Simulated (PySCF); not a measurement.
## Run report: C$_{2}$H$_{2}$BrN$_{3}$, NMR shielding calculation

System: C$_{2}$H$_{2}$BrN$_{3}$ (3-bromo-1h-1,2,4-triazole), SMILES Brc1ncn[nH]1.
Method: GIAO PBE0/pcSseg-1 NMR shielding, non-relativistic, gas phase (PySCF 2.14.0).

The geometry comes from this level: GFN2-xTB, MD frame at 4885.5 fs, 450 K. Figures and captions count atoms from 1; the log counts them from 0 in places.

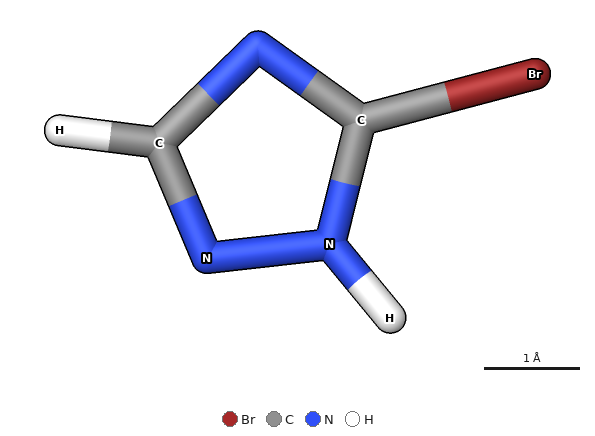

**Figure 1.** The structure (stick view, seen on its broad side). Bond lengths as drawn: Br–C 1.90 Å, C–H 1.05 Å, C–N 1.31 to 1.46 Å, H–N 1.01 Å and N–N 1.30 Å.

## Results in brief

- outcome: converged
- total energy: −2814.920746 hartree
- HOMO: −7.89 eV
- LUMO: −0.64 eV
- dipole moment: 2.29 D
- isotropic shielding, Br: 2047.0 ppm
- isotropic shielding, C: 19.3 to 29.9 ppm
- isotropic shielding, N: −76.0 to 42.6 ppm
- isotropic shielding, H: 22.2 to 23.4 ppm
- hardware: 1 CPU thread, shared host
- wall time: 10 s
- peak memory: 0.78 GiB

## Remarks

Spin–orbit coupling is left out, which matters for the heavy atoms.

## Input
```
{"job": {"kind": "nmr", "xc": "PBE0", "basis": "pcSseg-1", "pop": false}, "charge": 0, "multiplicity": 1}
Br     0.779667     1.082794     0.480684
C     -0.857637     0.528948     1.264165
N     -2.089941     0.560251     0.760875
C     -2.833401    -0.034583     1.864074
N     -2.037947    -0.354214     2.860942
N     -0.824294    -0.102033     2.455790
H     -3.869969    -0.167879     1.957875
H     -0.031662    -0.141804     3.078068
```

The first line tells a small driver script what to run in PySCF; the rest is the geometry in Å.

Command:
```bash
OMP_NUM_THREADS=1 python <driver script> task.json out
```

## What the program printed
```
coarse grid: 38000 points
cycle   1  E = -2814.8616341570  dE = -1.310e-02  |g| = 8.143e-01  |ddm| = 2.960e+00
cycle   2  E = -2814.7568707955  dE =  1.048e-01  |g| = 9.126e-01  |ddm| = 1.013e+00
cycle   3  E = -2814.8945042708  dE = -1.376e-01  |g| = 3.502e-01  |ddm| = 8.326e-01
cycle   4  E = -2814.9198751365  dE = -2.537e-02  |g| = 7.135e-02  |ddm| = 2.539e-01
cycle   5  E = -2814.9204415788  dE = -5.664e-04  |g| = 3.752e-02  |ddm| = 6.925e-02
cycle   6  E = -2814.9207511839  dE = -3.096e-04  |g| = 5.778e-03  |ddm| = 2.911e-02
cycle   7  E = -2814.9207554360  dE = -4.252e-06  |g| = 2.345e-03  |ddm| = 6.133e-03
final grid: 79216 points
cycle   8  E = -2814.9207418626  dE =  2.390e-06  |g| = 3.954e-03  |ddm| = 5.228e-03
cycle   9  E = -2814.9207346716  dE =  7.191e-06  |g| = 6.758e-03  |ddm| = 8.623e-03
cycle  10  E = -2814.9207455880  dE = -1.092e-05  |g| = 3.691e-04  |ddm| = 5.468e-03
cycle  11  E = -2814.9207456179  dE = -2.988e-08  |g| = 4.123e-05  |ddm| = 2.900e-04
cycle  12  E = -2814.9207456182  dE = -3.538e-10  |g| = 1.612e-05  |ddm| = 4.370e-05
```

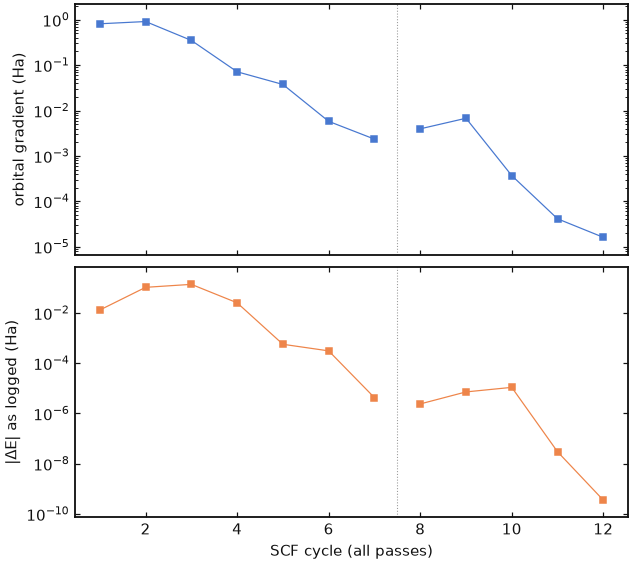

**Figure 2.** Convergence of the self-consistent field: orbital gradient and size of the energy change against the SCF cycle. The dotted line marks the change from a coarse to the final integration grid. The first 7 cycles use a coarse grid, the final grid takes over at cycle 8, and the field converges after 12 cycles in all.

```
converged SCF energy = -2814.9207456182

GIAO shielding tensors (ppm)
atom      isotropic    diamagn.    paramagn.     s11        s22        s33       span
  0 Br    2047.049    3122.272   -1075.223   1388.655   1799.168   2953.323   1564.668
  1 C       29.889     248.217    -218.328    -54.959     66.062     78.565    133.524
  2 N      -62.098     321.501    -383.599   -252.025   -129.796    195.528    447.553
  3 C       19.300     252.094    -232.794    -67.177     23.908    101.170    168.347
  4 N      -75.965     322.436    -398.401   -330.880    -84.568    187.552    518.432
  5 N       42.620     324.137    -281.517    -65.075     95.550     97.384    162.459
  6 H       23.427      28.006      -4.579     21.431     23.580     25.271      3.839
  7 H       22.201      32.155      -9.954     16.044     23.140     27.420     11.377
```

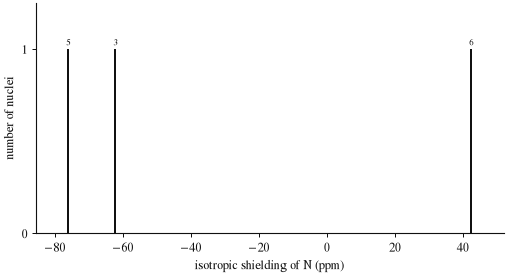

**Figure 3.** Isotropic shieldings of the nitrogen nuclei in this fixed geometry, labelled by atom number; shielding grows to the right, so chemical shift grows to the left. The least shielded is N5 (−76.0 ppm), the most shielded N6 (42.6 ppm).

Hardware used: one thread of Arm Neoverse V2. The machine was shared with other jobs.
